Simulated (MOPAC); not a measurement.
# Run report: CH$_{2}$Se (charge +1), geometry relaxation

The run: geometry relaxation of CH$_{2}$Se, charge +1, multiplicity 2. Method and program: AM1, unrestricted (MOPAC 23.2.5).

The geometry was optimised with AM1.

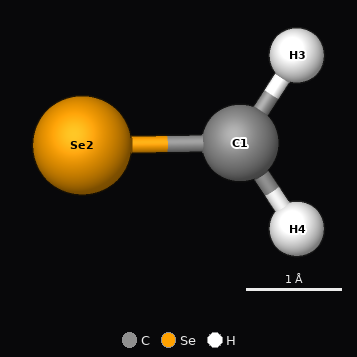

The starting structure (ball-and-stick view, seen on its broad side; atoms are numbered from 1 in the order of the input).

Input file (ch2se.mop):
```
DOUBLET DISP UHF GNORM=0.05 CHARGE=1 CYCLES=300 AM1 AUX(PRECISION=6) THREADS=1
CH2Se

C     -0.104438 +1    -0.025060 +1    -0.044744 +1
Se     1.364988 +1     0.282934 +1     0.703844 +1
H     -0.584773 +1    -1.011323 +1    -0.039322 +1
H     -0.674067 +1     0.741129 +1    -0.585059 +1
```

Hardware: 1 thread of Arm Neoverse N1, 54 GiB of memory available, shared host.

Launch command:
```bash
mopac ch2se.mop
```

The program's output:
```
MOPAC v23.2.5
AM1 CALCULATION RESULTS

 *  AM1        - The AM1 Hamiltonian to be used
 *  DOUBLET    - SPIN STATE DEFINED AS A DOUBLET
 *  UHF        - UNRESTRICTED HARTREE-FOCK CALCULATION
 *
 *
 *
 *                 CHARGE ON SYSTEM = +1
 *
 *
 *
 *  THREADS=1  - MULTI-THREADING NOT USED
 *  CYCLES=    - DO A MAXIMUM OF 300 STEPS
 *  GNORM      - EXIT WHEN GRADIENT NORM DROPS BELOW 0.050
 *  AUX        - OUTPUT AUXILIARY INFORMATION
 *  DISP       - PRINT DISPERSION AND HYDROGEN BOND ENERGIES
DOUBLET DISP UHF GNORM=0.05 CHARGE=1 CYCLES=300 AM1 AUX(PRECISION=6) THREADS=1
 CH2Se

   ATOM   CHEMICAL          X               Y               Z
  NUMBER   SYMBOL      (ANGSTROMS)     (ANGSTROMS)     (ANGSTROMS)

     1       C         -0.10443800  *  -0.02506000  *  -0.04474400  *
     2      Se          1.36498800  *   0.28293400  *   0.70384400  *
     3       H         -0.58477300  *  -1.01132300  *  -0.03932200  *
     4       H         -0.67406700  *   0.74112900  *  -0.58505900  *

          CARTESIAN COORDINATES

    NO.       ATOM           X           Y           Z

     1         C         -0.1044     -0.0251     -0.0447
     2        Se          1.3650      0.2829      0.7038
     3         H         -0.5848     -1.0113     -0.0393
     4         H         -0.6741      0.7411     -0.5851

           Empirical Formula: C H2 Se  =     4 atoms

      MOLECULAR POINT GROUP   :   C2v

 DOUBLET STATE CALCULATION

          UHF CALCULATION, NO. OF ALPHA ELECTRONS =    6
                           NO. OF BETA  ELECTRONS =    5

          Geometry optimization using EF

          DIAGONAL MATRIX USED AS START HESSIAN
```

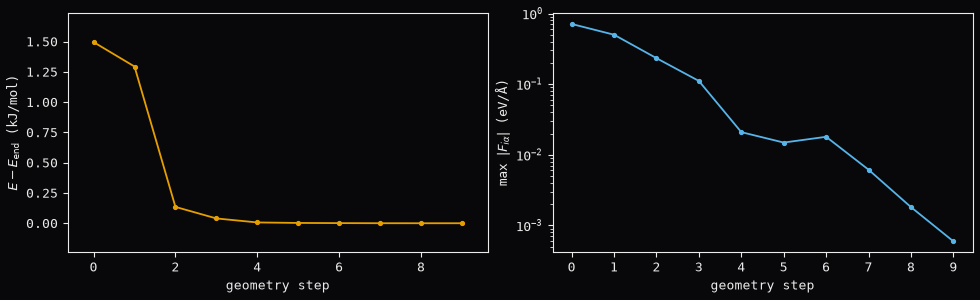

Progress of the relaxation, step by step (steps are counted from 0).

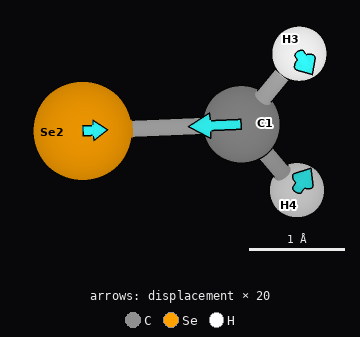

The starting structure with the displacements as teal arrows, magnified 20 times (ball-and-stick view, seen at a tilt). The two geometries are laid on each other by the best rigid fit. Over 9 geometry steps the energy falls by 1.50 kJ/mol. The largest force component goes from 0.71 to 0.0006 eV/Å. C1 moves most after the best rigid fit: 0.029 Å. Largest moves by element: C 0.029 Å, H 0.017 Å, Se 0.014 Å. Among the contacts that change: C1–Se2 1.678 → 1.635 Å, C1–H3 1.097 → 1.105 Å. Among the angles that change: H3–C1–H4 113.8° → 109.8°. (Atoms are counted from 1 in the order of the input.)

```
 CYCLE:     1 TIME:   0.004 TIME LEFT:  2.00D  GRAD.:    22.138 HEAT:  217.3890
 CYCLE:     2 TIME:   0.004 TIME LEFT:  2.00D  GRAD.:    23.819 HEAT:  217.3408
 CYCLE:     3 TIME:   0.000 TIME LEFT:  2.00D  GRAD.:     7.887 HEAT:  217.0638
 CYCLE:     4 TIME:   0.000 TIME LEFT:  2.00D  GRAD.:     3.401 HEAT:  217.0410
 CYCLE:     5 TIME:   0.000 TIME LEFT:  2.00D  GRAD.:     1.071 HEAT:  217.0331
 CYCLE:     6 TIME:   0.004 TIME LEFT:  2.00D  GRAD.:     0.620 HEAT:  217.0321
 CYCLE:     7 TIME:   0.000 TIME LEFT:  2.00D  GRAD.:     0.630 HEAT:  217.0318
 CYCLE:     8 TIME:   0.000 TIME LEFT:  2.00D  GRAD.:     0.202 HEAT:  217.0316
 CYCLE:     9 TIME:   0.000 TIME LEFT:  2.00D  GRAD.:     0.063 HEAT:  217.0315
 CYCLE:    10 TIME:   0.004 TIME LEFT:  2.00D  GRAD.:     0.025 HEAT:  217.0315

     GRADIENT =  0.02517 IS LESS THAN CUTOFF =  0.05000

 -------------------------------------------------------------------------------
 DOUBLET DISP UHF GNORM=0.05 CHARGE=1 CYCLES=300 AM1 AUX(PRECISION=6) THREADS=1
 CH2Se

     GEOMETRY OPTIMISED USING EIGENVECTOR FOLLOWING (EF).
     SCF FIELD WAS ACHIEVED

                              AM1 CALCULATION

          FINAL HEAT OF FORMATION =        217.03152 KCAL/MOL =     908.05986 KJ/MOL

          TOTAL ENERGY            =      -6733.83665 KCAL/MOL = ELECTRONIC ENERGY + CORE-CORE REPULSION
          ENERGY OF ATOMS         =       6950.86816 KCAL/MOL
                              SUM =        217.03152 KCAL/MOL
          DISPERSION ENERGY       =          0.00000 KCAL/MOL
                              SUM =        217.03152 KCAL/MOL = FINAL HEAT OF FORMATION

          TOTAL ENERGY            =       -292.00679 EV
          ELECTRONIC ENERGY       =       -592.91657 EV
          CORE-CORE REPULSION     =        300.90978 EV
          COSMO AREA              =         79.95 SQUARE ANGSTROMS
          COSMO VOLUME            =         63.71 CUBIC ANGSTROMS

          GRADIENT NORM           =          0.02517          =       0.01258 PER ATOM
          IONIZATION POTENTIAL    =         13.609779 EV
          ALPHA SOMO LUMO (EV)    =        -13.610 -5.367
          BETA  SOMO LUMO (EV)    =        -15.861 -6.898
          NO. OF ALPHA ELECTRONS  =          6
          NO. OF BETA  ELECTRONS  =          5
          MOLECULAR WEIGHT        =         92.9868         POINT GROUP:  C2v

          MOLECULAR DIMENSIONS (Angstroms)

            Atom       Atom       Distance
            H     4   Se     2     2.44402
            H     3   Se     2     1.67936
           Se     2    C     1     0.00006

          SCF CALCULATIONS        =         12

          WALL-CLOCK TIME         =      0.020 SECONDS
          COMPUTATION TIME        =      0.022 SECONDS

   ATOM   CHEMICAL          X               Y               Z
  NUMBER   SYMBOL      (ANGSTROMS)     (ANGSTROMS)     (ANGSTROMS)

     1       C         -0.07699640  *  -0.01926426  *  -0.03084752  *
     2      Se          1.35521492  *   0.28087989  *   0.69894687  *
     3       H         -0.58950623  *  -0.99790814  *  -0.04614798  *
     4       H         -0.67756237  *   0.72588777  *  -0.58286008  *

                             CARTESIAN COORDINATES

   1    C       -0.076996400    -0.019264261    -0.030847517
   2   Se        1.355214924     0.280879895     0.698946874
   3    H       -0.589506227    -0.997908137    -0.046147981
   4    H       -0.677562374     0.725887773    -0.582860082

           Empirical Formula: C H2 Se  =     4 atoms

      MOLECULAR POINT GROUP   :   C2v

          ALPHA EIGENVALUES
 -33.59901 -24.79144 -19.54888 -17.82317 -15.03543 -13.60978  -5.36734  -4.58163
  -0.80937  -0.07807

           BETA EIGENVALUES
 -33.80781 -21.37936 -19.41987 -15.86273 -15.86086  -6.89759  -6.20773  -3.90781
  -0.85829  -0.33930

              NET ATOMIC CHARGES AND DIPOLE CONTRIBUTIONS

  ATOM NO.   TYPE          CHARGE      No. of ELECS.   s-Pop       p-Pop
    1          C          -0.647681        4.6477     1.36169     3.28600
    2         Se           1.268380        4.7316     1.93911     2.79251
    3          H           0.189638        0.8104     0.81036
    4          H           0.189664        0.8103     0.81034
 DIPOLE           X         Y         Z       TOTAL
 POINT-CHG.     1.928     0.404     0.982     2.201
 HYBRID        -1.513    -0.317    -0.771     1.728
 SUM            0.415     0.087     0.211     0.474

          ATOMIC ORBITAL ELECTRON POPULATIONS

     Atom    s        px        py        pz
    1  C   1.36169   1.12380   1.12532   1.03687
    2 Se   1.93911   0.79893   1.03477   0.95881
    3  H   0.81036
    4  H   0.81034

                    (SZ)    =    0.500000
                    (S**2)  =    1.001351

          ATOMIC ORBITAL SPIN POPULATIONS

    Atom   Total    s     px     py     pz
         Atomic
    1  C -0.6147 -0.035 -0.157 -0.062 -0.361
    2 Se  1.4743  0.031  0.133  0.877  0.433
    3  H  0.0702  0.070
    4  H  0.0702  0.070

 *                    *
 * JOB ENDED NORMALLY *
 *                    *

 TOTAL JOB TIME:             0.02 SECONDS

 == MOPAC DONE ==
```

Trajectory as extended XYZ (Å, eV, eV/Å), 10 frames, from step=0 to step=9:
```
4
Properties=species:S:1:pos:R:3:forces:R:3 step=0 energy=9.42688
C    -0.1044   -0.0251   -0.0447    0.7110   0.1494   0.3624
Se    1.3650    0.2829    0.7038   -0.3770  -0.0789  -0.1919
H    -0.5848   -1.0113   -0.0393   -0.1643  -0.0798  -0.0710
H    -0.6741    0.7411   -0.5851   -0.1697   0.0093  -0.0995
4
Properties=species:S:1:pos:R:3:forces:R:3 step=1 energy=9.42479
C    -0.0846   -0.0196   -0.0216   -0.3142   0.0684  -0.5008
Se    1.3578    0.2813    0.6989   -0.0921   0.0004   0.0259
H    -0.5872   -1.0157   -0.0565    0.1157   0.4260   0.0549
H    -0.6767    0.7410   -0.6036    0.2906  -0.4947   0.4200
4
Properties=species:S:1:pos:R:3:forces:R:3 step=2 energy=9.41278
C    -0.0823   -0.0175   -0.0310    0.0747  -0.2332   0.0326
Se    1.3566    0.2810    0.6994   -0.0505  -0.0050  -0.0051
H    -0.5873   -1.0067   -0.0467    0.0575   0.2029   0.0032
H    -0.6739    0.7278   -0.5855   -0.0817   0.0353  -0.0306
4
Properties=species:S:1:pos:R:3:forces:R:3 step=3 energy=9.41179
C    -0.0813   -0.0200   -0.0306    0.1110   0.0565  -0.0050
Se    1.3563    0.2811    0.6992   -0.0439  -0.0052  -0.0086
H    -0.5866   -1.0002   -0.0469   -0.0478  -0.0263  -0.0011
H    -0.6747    0.7290   -0.5852   -0.0192  -0.0250   0.0147
4
Properties=species:S:1:pos:R:3:forces:R:3 step=4 energy=9.41145
C    -0.0777   -0.0192   -0.0301    0.0193   0.0053  -0.0155
Se    1.3550    0.2808    0.6987    0.0194   0.0059   0.0167
H    -0.5875   -0.9986   -0.0462   -0.0209  -0.0080  -0.0008
H    -0.6753    0.7270   -0.5833   -0.0177  -0.0032  -0.0005
4
Properties=species:S:1:pos:R:3:forces:R:3 step=5 energy=9.41140
C    -0.0773   -0.0192   -0.0306    0.0149  -0.0024  -0.0026
Se    1.3550    0.2808    0.6988    0.0093   0.0029   0.0082
H    -0.5881   -0.9986   -0.0457   -0.0108   0.0025  -0.0027
H    -0.6760    0.7269   -0.5828   -0.0134  -0.0030  -0.0029
4
Properties=species:S:1:pos:R:3:forces:R:3 step=6 energy=9.41139
C    -0.0763   -0.0192   -0.0309   -0.0180  -0.0067   0.0002
Se    1.3549    0.2808    0.6988    0.0159   0.0031   0.0061
H    -0.5893   -0.9979   -0.0455    0.0027   0.0065  -0.0034
H    -0.6773    0.7262   -0.5822   -0.0006  -0.0029  -0.0029
4
Properties=species:S:1:pos:R:3:forces:R:3 step=7 energy=9.41138
C    -0.0768   -0.0193   -0.0309   -0.0033  -0.0011   0.0004
Se    1.3551    0.2809    0.6989    0.0061   0.0015   0.0028
H    -0.5892   -0.9980   -0.0458   -0.0010   0.0016  -0.0017
H    -0.6772    0.7262   -0.5826   -0.0019  -0.0021  -0.0015
4
Properties=species:S:1:pos:R:3:forces:R:3 step=8 energy=9.41138
C    -0.0769   -0.0193   -0.0308   -0.0005   0.0000  -0.0005
Se    1.3552    0.2809    0.6989    0.0018   0.0008   0.0011
H    -0.5894   -0.9979   -0.0461   -0.0005  -0.0001  -0.0002
H    -0.6774    0.7260   -0.5828   -0.0008  -0.0008  -0.0004
4
Properties=species:S:1:pos:R:3:forces:R:3 step=9 energy=9.41138
C    -0.0770   -0.0193   -0.0308    0.0000  -0.0001  -0.0006
Se    1.3552    0.2809    0.6989    0.0002   0.0006   0.0004
H    -0.5895   -0.9979   -0.0461    0.0000  -0.0003   0.0003
H    -0.6776    0.7259   -0.5829   -0.0002  -0.0002  -0.0001
```

Key numbers:

- outcome: converged
- total energy: −10.731052 hartree
- dispersion energy: 0.000000 hartree
- heat of formation: 217.03 kcal/mol
- basis functions: 10
- largest force: 0.001 eV/Å
- ⟨S²⟩: 1.001
- peak memory: 0.072 GiB

Notes:

⟨S²⟩ is 1.00 against 0.75 for a pure state: the solution is spin-contaminated. MOPAC's energies along a path are heats of formation.
